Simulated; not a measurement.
**A spherical jellium cluster from 8 to 13 electrons**

Which level does each new electron take in a jellium sphere with rs = 3.56 bohr, and at which counts is the cluster hardest to charge further? Each count tries a few candidate levels and keeps the lowest. The background charge grows with the count, so each cluster is neutral; its cation and anion are computed too.

Program: a radial solver, version 2. Model: non-relativistic spin-polarised Kohn-Sham, PBE, spherically averaged shells. All values are calculated.

**1. The model**

```
well                     : a jellium sphere with rs = 3.56 bohr
functional               : PBE
levels                   : named by radial order: 1s, 1p, 1d, 2s, 1f and so on
units                    : hartree and bohr; summary energies in eV
configuration carried in : 1s2 1p(up 3, down 2) (N = 7, energy -0.440934)
```

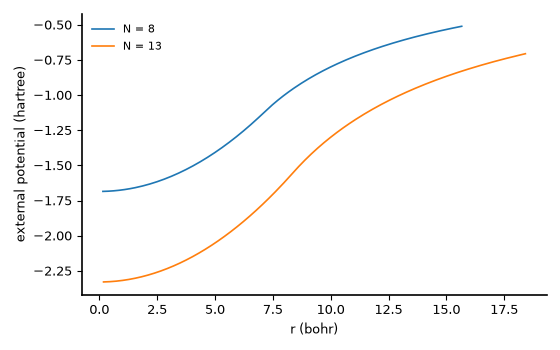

The external potential that the electrons feel, for the smallest and largest background.

The runs follow, count by count.

**2. N = 8**

Trying: add 1p down. Settings:

```ini
kind = jellium
xc = PBE
rs = 3.56  # bohr
electrons = 8
background = 8  # e
configuration = 1s2 1p6
```

Command:

```sh
$ python run_model.py task.json out
```

task.json names the series; the program runs every candidate in turn, and a move starts from the lowest state found so far. In the records, mag is the spin moment and err the last SCF error.

The program writes no log. Results of the run, from its result record (rounded, main fields):

```text
{
  "status": "converged",
  "energy_total [hartree]": -0.534528954,
  "energy_kinetic [hartree]": 0.5878054,
  "energy_external [hartree]": -10.49217,
  "energy_hartree [hartree]": 5.123292,
  "energy_xc [hartree]": -1.146719,
  "energy_background [hartree]": 5.393258,
  "orbitals [level, occupation, hartree, mean radius in bohr]": [
    ["1s up", 1, -0.185153, 4.79658],
    ["1p up", 3, -0.128899, 5.88908],
    ["1s down", 1, -0.185153, 4.79658],
    ["1p down", 3, -0.128899, 5.88908]
  ],
  "r2_mean [bohr^2]": 35.12004,
  "mag [bohr magneton]": 0,
  "err": 6.3e-10,
  "spill_out [electrons]": 1.593869
}
```

Trying: add 1d up. Changed: configuration = 1s2 1p(up 3, down 2) 1d(up 1, down 0).

Result:

```text
{
  "status": "converged",
  "energy_total [hartree]": -0.476014397,
  "energy_kinetic [hartree]": 0.6370687,
  "energy_external [hartree]": -10.42991,
  "energy_hartree [hartree]": 5.064376,
  "energy_xc [hartree]": -1.140811,
  "energy_background [hartree]": 5.393258,
  "orbitals [level, occupation, hartree, mean radius in bohr]": [
    ["1s up", 1, -0.197596, 4.82839],
    ["1p up", 3, -0.142038, 5.85991],
    ["1d up", 1, -0.0757501, 6.90046],
    ["1s down", 1, -0.188472, 4.59333],
    ["1p down", 2, -0.127301, 5.7756]
  ],
  "r2_mean [bohr^2]": 36.09374,
  "mag [bohr magneton]": 2,
  "err": 1.1e-09,
  "spill_out [electrons]": 1.700867
}
```

Trying: add 1d down. Changed: configuration = 1s2 1p(up 3, down 2) 1d(up 0, down 1).

Result:

```text
{
  "status": "converged",
  "energy_total [hartree]": -0.469054299,
  "energy_kinetic [hartree]": 0.6343159,
  "energy_external [hartree]": -10.42264,
  "energy_hartree [hartree]": 5.057769,
  "energy_xc [hartree]": -1.131757,
  "energy_background [hartree]": 5.393258,
  "orbitals [level, occupation, hartree, mean radius in bohr]": [
    ["1s up", 1, -0.195985, 4.66176],
    ["1p up", 3, -0.13646, 5.76452],
    ["1s down", 1, -0.192143, 4.79109],
    ["1p down", 2, -0.135781, 5.89434],
    ["1d down", 1, -0.0703436, 6.98667]
  ],
  "r2_mean [bohr^2]": 36.24109,
  "mag [bohr magneton]": 0,
  "err": 1.8e-09,
  "spill_out [electrons]": 1.714088
}
```

The cation, at the same background. Changed: electrons = 7, configuration = 1s2 1p(up 2, down 3).

Result:

```text
{
  "status": "converged",
  "energy_total [hartree]": -0.346235952,
  "energy_kinetic [hartree]": 0.559875,
  "energy_external [hartree]": -9.422824,
  "energy_hartree [hartree]": 4.139633,
  "energy_xc [hartree]": -1.016178,
  "energy_background [hartree]": 5.393258,
  "orbitals [level, occupation, hartree, mean radius in bohr]": [
    ["1s up", 1, -0.310916, 4.57023],
    ["1p up", 2, -0.248956, 5.60134],
    ["1s down", 1, -0.317958, 4.64152],
    ["1p down", 3, -0.257825, 5.60037]
  ],
  "r2_mean [bohr^2]": 31.38474,
  "mag [bohr magneton]": -1,
  "err": 1.3e-09,
  "spill_out [electrons]": 1.034304
}
```

The anion, at the same background (1s2 1p6 1d(up 1, down 0)): an occupied level came out unbound, so its energy isn't used.

| candidate | configuration | above the lowest (eV) |
| --- | --- | --- |
| add 1p down | 1s2 1p6 | lowest |
| add 1d up | 1s2 1p(up 3, down 2) 1d(up 1, down 0) | 1.59 |
| add 1d down | 1s2 1p(up 3, down 2) 1d(up 0, down 1) | 1.78 |

The series goes on from 1s2 1p6.

From the same record, its empty bound levels (hartree) and its density (bohr, e/bohr³):

```text
empty: [["1d up", -0.063396], ["2s up", -0.047495], ["1d down", -0.063396], ["2s down", -0.047495]]
r: [0.237, 0.8327, 1.428, 2.024, 2.62, 3.215, 3.811, 4.407, 5.002, 5.598, 6.194, 6.789, 7.385, 7.981, 8.576, 9.172, 9.768, 10.36, 10.96, 11.55]
n: [0.003515, 0.003798, 0.004339, 0.005024, 0.005694, 0.00618, 0.006339, 0.006083, 0.005416, 0.004437, 0.003322, 0.002268, 0.001418, 0.0008284, 0.0004638, 0.0002527, 0.0001356, 7.226e-05, 3.784e-05, 1.987e-05]
```

**3. 9 electrons**

Trying: add 1d up. Settings:

```ini
kind = jellium
xc = PBE
rs = 3.56  # bohr
electrons = 9
background = 9  # e
configuration = 1s2 1p6 1d(up 1, down 0)
```

The program writes no log. Results of the run, from its result record (rounded, main fields):

```text
{
  "status": "converged",
  "energy_total [hartree]": -0.574668485,
  "energy_kinetic [hartree]": 0.6884285,
  "energy_external [hartree]": -12.75788,
  "energy_hartree [hartree]": 6.22335,
  "energy_xc [hartree]": -1.291608,
  "energy_background [hartree]": 6.563046,
  "orbitals [level, occupation, hartree, mean radius in bohr]": [
    ["1s up", 1, -0.194039, 4.97749],
    ["1p up", 3, -0.141764, 6.02819],
    ["1d up", 1, -0.0790307, 7.03243],
    ["1s down", 1, -0.191652, 4.80162],
    ["1p down", 3, -0.135547, 5.92705]
  ],
  "r2_mean [bohr^2]": 38.07935,
  "mag [bohr magneton]": 1,
  "err": 1.4e-09,
  "spill_out [electrons]": 1.785671
}
```

Trying: add 2s up. Changed: configuration = 1s2 1p6 2s(up 1, down 0).

Result:

```text
{
  "status": "converged",
  "energy_total [hartree]": -0.557817263,
  "energy_kinetic [hartree]": 0.6685852,
  "energy_external [hartree]": -12.68375,
  "energy_hartree [hartree]": 6.163245,
  "energy_xc [hartree]": -1.268944,
  "energy_background [hartree]": 6.563046,
  "orbitals [level, occupation, hartree, mean radius in bohr]": [
    ["1s up", 1, -0.200394, 4.89893],
    ["1p up", 3, -0.146518, 6.0481],
    ["2s up", 1, -0.06879, 6.95484],
    ["1s down", 1, -0.192747, 5.14161],
    ["1p down", 3, -0.143838, 6.00298]
  ],
  "r2_mean [bohr^2]": 39.61724,
  "mag [bohr magneton]": 1,
  "err": 1.4e-09,
  "spill_out [electrons]": 1.993915
}
```

The cation, at the same background. Changed: electrons = 8, configuration = 1s2 1p6.

Result:

```text
{
  "status": "converged",
  "energy_total [hartree]": -0.442853441,
  "energy_kinetic [hartree]": 0.6165877,
  "energy_external [hartree]": -11.65868,
  "energy_hartree [hartree]": 5.204711,
  "energy_xc [hartree]": -1.168516,
  "energy_background [hartree]": 6.563046,
  "orbitals [level, occupation, hartree, mean radius in bohr]": [
    ["1s up", 1, -0.310756, 4.78592],
    ["1p up", 3, -0.254206, 5.77221],
    ["1s down", 1, -0.310756, 4.78592],
    ["1p down", 3, -0.254206, 5.77221]
  ],
  "r2_mean [bohr^2]": 33.74049,
  "mag [bohr magneton]": 0,
  "err": 1.2e-09,
  "spill_out [electrons]": 1.13395
}
```

The anion, at the same background (1s2 1p6 1d(up 2, down 0)): an occupied level came out unbound, so its energy isn't used.

| candidate | configuration | above the lowest (eV) |
| --- | --- | --- |
| add 1d up | 1s2 1p6 1d(up 1, down 0) | lowest |
| add 2s up | 1s2 1p6 2s(up 1, down 0) | 0.459 |

Kept: 1s2 1p6 1d(up 1, down 0).

**4. 10 electrons**

Trying: add 1d up. Settings:

```ini
kind = jellium
xc = PBE
rs = 3.56  # bohr
electrons = 10
background = 10  # e
configuration = 1s2 1p6 1d(up 2, down 0)
```

The program writes no log. Results of the run, from its result record (rounded, main fields):

```text
{
  "status": "converged",
  "energy_total [hartree]": -0.627090846,
  "energy_kinetic [hartree]": 0.7868142,
  "energy_external [hartree]": -15.21952,
  "energy_hartree [hartree]": 7.428034,
  "energy_xc [hartree]": -1.445324,
  "energy_background [hartree]": 7.822903,
  "orbitals [level, occupation, hartree, mean radius in bohr]": [
    ["1s up", 1, -0.20001, 5.14288],
    ["1p up", 3, -0.151038, 6.15906],
    ["1d up", 2, -0.0908269, 7.08479],
    ["1s down", 1, -0.195578, 4.81587],
    ["1p down", 3, -0.139846, 5.97907]
  ],
  "r2_mean [bohr^2]": 40.59866,
  "mag [bohr magneton]": 2,
  "err": 1.9e-10,
  "spill_out [electrons]": 1.94028
}
```

Trying: add 1d down. Changed: configuration = 1s2 1p6 1d(up 1, down 1).

Result:

```text
{
  "status": "converged",
  "energy_total [hartree]": -0.619840252,
  "energy_kinetic [hartree]": 0.7839446,
  "energy_external [hartree]": -15.21375,
  "energy_hartree [hartree]": 7.422576,
  "energy_xc [hartree]": -1.435516,
  "energy_background [hartree]": 7.822903,
  "orbitals [level, occupation, hartree, mean radius in bohr]": [
    ["1s up", 1, -0.198569, 4.984],
    ["1p up", 3, -0.146454, 6.08017],
    ["1d up", 1, -0.0847593, 7.07336],
    ["1s down", 1, -0.198569, 4.984],
    ["1p down", 3, -0.146454, 6.08017],
    ["1d down", 1, -0.0847593, 7.07336]
  ],
  "r2_mean [bohr^2]": 40.68419,
  "mag [bohr magneton]": 0,
  "err": 1.1e-09,
  "spill_out [electrons]": 1.946754
}
```

Trying: add 2s up. Changed: configuration = 1s2 1p6 1d(up 1, down 0) 2s(up 1, down 0).

Result:

```text
{
  "status": "converged",
  "energy_total [hartree]": -0.607489826,
  "energy_kinetic [hartree]": 0.7695423,
  "energy_external [hartree]": -15.15062,
  "energy_hartree [hartree]": 7.371937,
  "energy_xc [hartree]": -1.421251,
  "energy_background [hartree]": 7.822903,
  "orbitals [level, occupation, hartree, mean radius in bohr]": [
    ["1s up", 1, -0.205696, 5.05812],
    ["1p up", 3, -0.15513, 6.18001],
    ["1d up", 1, -0.0953475, 7.13009],
    ["2s up", 1, -0.0771505, 6.72632],
    ["1s down", 1, -0.194707, 5.20658],
    ["1p down", 3, -0.147007, 6.07483]
  ],
  "r2_mean [bohr^2]": 41.7719,
  "mag [bohr magneton]": 2,
  "err": 1.6e-09,
  "spill_out [electrons]": 2.14508
}
```

Trying: move 1d up to 1d down: the same state as a run above.

The cation, at the same background. Changed: electrons = 9, configuration = 1s2 1p6 1d(up 1, down 0).

Result:

```text
{
  "status": "converged",
  "energy_total [hartree]": -0.483455557,
  "energy_kinetic [hartree]": 0.7208199,
  "energy_external [hartree]": -14.0284,
  "energy_hartree [hartree]": 6.31673,
  "energy_xc [hartree]": -1.315512,
  "energy_background [hartree]": 7.822903,
  "orbitals [level, occupation, hartree, mean radius in bohr]": [
    ["1s up", 1, -0.314719, 4.97529],
    ["1p up", 3, -0.262397, 5.93643],
    ["1d up", 1, -0.197506, 6.75703],
    ["1s down", 1, -0.311955, 4.80315],
    ["1p down", 3, -0.255834, 5.84288]
  ],
  "r2_mean [bohr^2]": 36.62835,
  "mag [bohr magneton]": 1,
  "err": 1.1e-09,
  "spill_out [electrons]": 1.302747
}
```

The anion, at the same background (1s2 1p6 1d(up 3, down 0)): an occupied level came out unbound, so its energy isn't used.

| candidate | configuration | above the lowest (eV) |
| --- | --- | --- |
| add 1d up | 1s2 1p6 1d(up 2, down 0) | lowest |
| add 1d down | 1s2 1p6 1d(up 1, down 1) | 0.197 |
| add 2s up | 1s2 1p6 1d(up 1, down 0) 2s(up 1, down 0) | 0.533 |
| move 1d up to 1d down | 1s2 1p6 1d(up 1, down 1) | 0.197 |

Lowest: 1s2 1p6 1d(up 2, down 0).

**5. Electron number 11**

Trying: add 1d up. Settings:

```ini
kind = jellium
xc = PBE
rs = 3.56  # bohr
electrons = 11
background = 11  # e
configuration = 1s2 1p6 1d(up 3, down 0)
```

The program writes no log. Results of the run, from its result record (rounded, main fields):

```text
{
  "status": "converged",
  "energy_total [hartree]": -0.689758057,
  "energy_kinetic [hartree]": 0.8815121,
  "energy_external [hartree]": -17.86625,
  "energy_hartree [hartree]": 8.730058,
  "energy_xc [hartree]": -1.604792,
  "energy_background [hartree]": 9.169713,
  "orbitals [level, occupation, hartree, mean radius in bohr]": [
    ["1s up", 1, -0.204206, 5.2964],
    ["1p up", 3, -0.158044, 6.28431],
    ["1d up", 3, -0.100149, 7.15639],
    ["1s down", 1, -0.197952, 4.8333],
    ["1p down", 3, -0.142676, 6.03891]
  ],
  "r2_mean [bohr^2]": 42.87977,
  "mag [bohr magneton]": 3,
  "err": 1.4e-09,
  "spill_out [electrons]": 2.068315
}
```

Trying: add 1d down. Changed: configuration = 1s2 1p6 1d(up 2, down 1).

Result:

```text
{
  "status": "converged",
  "energy_total [hartree]": -0.676690636,
  "energy_kinetic [hartree]": 0.8766481,
  "energy_external [hartree]": -17.85615,
  "energy_hartree [hartree]": 8.720557,
  "energy_xc [hartree]": -1.587459,
  "energy_background [hartree]": 9.169713,
  "orbitals [level, occupation, hartree, mean radius in bohr]": [
    ["1s up", 1, -0.203299, 5.14935],
    ["1p up", 3, -0.154462, 6.2199],
    ["1d up", 2, -0.0954129, 7.14917],
    ["1s down", 1, -0.201299, 4.99707],
    ["1p down", 3, -0.149493, 6.14026],
    ["1d down", 1, -0.0889844, 7.1308]
  ],
  "r2_mean [bohr^2]": 43.00773,
  "mag [bohr magneton]": 1,
  "err": 5.5e-10,
  "spill_out [electrons]": 2.080464
}
```

Trying: add 2s up. Changed: configuration = 1s2 1p6 1d(up 2, down 0) 2s(up 1, down 0).

Result:

```text
{
  "status": "converged",
  "energy_total [hartree]": -0.668154468,
  "energy_kinetic [hartree]": 0.8662199,
  "energy_external [hartree]": -17.80183,
  "energy_hartree [hartree]": 8.676802,
  "energy_xc [hartree]": -1.579062,
  "energy_background [hartree]": 9.169713,
  "orbitals [level, occupation, hartree, mean radius in bohr]": [
    ["1s up", 1, -0.209454, 5.20313],
    ["1p up", 3, -0.161657, 6.30373],
    ["1d up", 2, -0.104133, 7.19629],
    ["2s up", 1, -0.08394, 6.58316],
    ["1s down", 1, -0.19551, 5.27094],
    ["1p down", 3, -0.148958, 6.15192]
  ],
  "r2_mean [bohr^2]": 43.81283,
  "mag [bohr magneton]": 3,
  "err": 1.1e-09,
  "spill_out [electrons]": 2.265652
}
```

The cation, at the same background. Changed: electrons = 10, configuration = 1s2 1p6 1d(up 2, down 0).

Result:

```text
{
  "status": "converged",
  "energy_total [hartree]": -0.537135122,
  "energy_kinetic [hartree]": 0.8207195,
  "energy_external [hartree]": -16.58635,
  "energy_hartree [hartree]": 7.528981,
  "energy_xc [hartree]": -1.470202,
  "energy_background [hartree]": 9.169713,
  "orbitals [level, occupation, hartree, mean radius in bohr]": [
    ["1s up", 1, -0.316789, 5.1457],
    ["1p up", 3, -0.267895, 6.08534],
    ["1d up", 2, -0.206107, 6.8694],
    ["1s down", 1, -0.311785, 4.82395],
    ["1p down", 3, -0.256186, 5.91578]
  ],
  "r2_mean [bohr^2]": 39.20087,
  "mag [bohr magneton]": 2,
  "err": 1.1e-09,
  "spill_out [electrons]": 1.443176
}
```

The anion, at the same background. Changed: electrons = 12, configuration = 1s2 1p6 1d(up 4, down 0).

Result:

```text
{
  "status": "converged",
  "energy_total [hartree]": -0.739874186,
  "energy_kinetic [hartree]": 0.9220033,
  "energy_external [hartree]": -19.04454,
  "energy_hartree [hartree]": 9.939751,
  "energy_xc [hartree]": -1.726804,
  "energy_background [hartree]": 9.169713,
  "orbitals [level, occupation, hartree, mean radius in bohr]": [
    ["1s up", 1, -0.100086, 5.41699],
    ["1p up", 3, -0.055947, 6.47912],
    ["1d up", 4, -0.00161692, 7.52599],
    ["1s down", 1, -0.09331, 4.8277],
    ["1p down", 3, -0.0380739, 6.15924]
  ],
  "r2_mean [bohr^2]": 47.34632,
  "mag [bohr magneton]": 4,
  "err": 1.3e-09,
  "spill_out [electrons]": 2.848126
}
```

| candidate | configuration | above the lowest (eV) |
| --- | --- | --- |
| add 1d up | 1s2 1p6 1d(up 3, down 0) | lowest |
| add 1d down | 1s2 1p6 1d(up 2, down 1) | 0.356 |
| add 2s up | 1s2 1p6 1d(up 2, down 0) 2s(up 1, down 0) | 0.588 |

Lowest: 1s2 1p6 1d(up 3, down 0).

[end of part 1 of 2]
